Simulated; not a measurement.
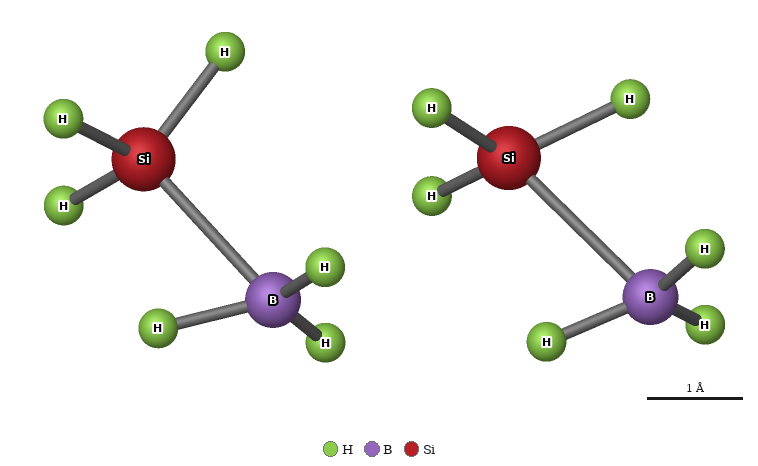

Two geometries of BSiH6 (multiplicity 2) (started from a transition state, displaced along its imaginary mode), drawn at one scale. One is the start of a relaxation, the other its converged end. The picture is a ball-and-stick view, seen from a free direction.

These are results of UKS PBE0-D4/def2-TZVP, not measurements. Settings: force threshold 0.005 eV/Å; at most 200 steps.

> Which geometry has the lower energy?

The left one is the relaxed one. Over 7 accepted moves (8 points after the start) the energy falls by 37.5 kJ/mol. Largest force component: 1 eV/Å at the start, 0.0011 eV/Å at the end. The line search rejected the trial step at point 5 of the run, counted from 0. The atom that moves furthest after the best rigid fit is an H atom (0.61 Å). By element the largest moves are H 0.61 Å, Si 0.15 Å, B 0.04 Å. Among the contacts that change: B–Si 2.172 → 2.100 Å, H–Si 1.442 → 1.494 Å, B–H 1.206 → 1.250 Å, B–H 1.212 → 1.193 Å. Bond angles that change, for instance: H–Si–B 74.2° → 104.5°, H–Si–H 117.6° → 110.2°, Si–B–H 71.6° → 64.5°. Cost: 15 s on 2 threads of Arm Neoverse V2, on a shared host.
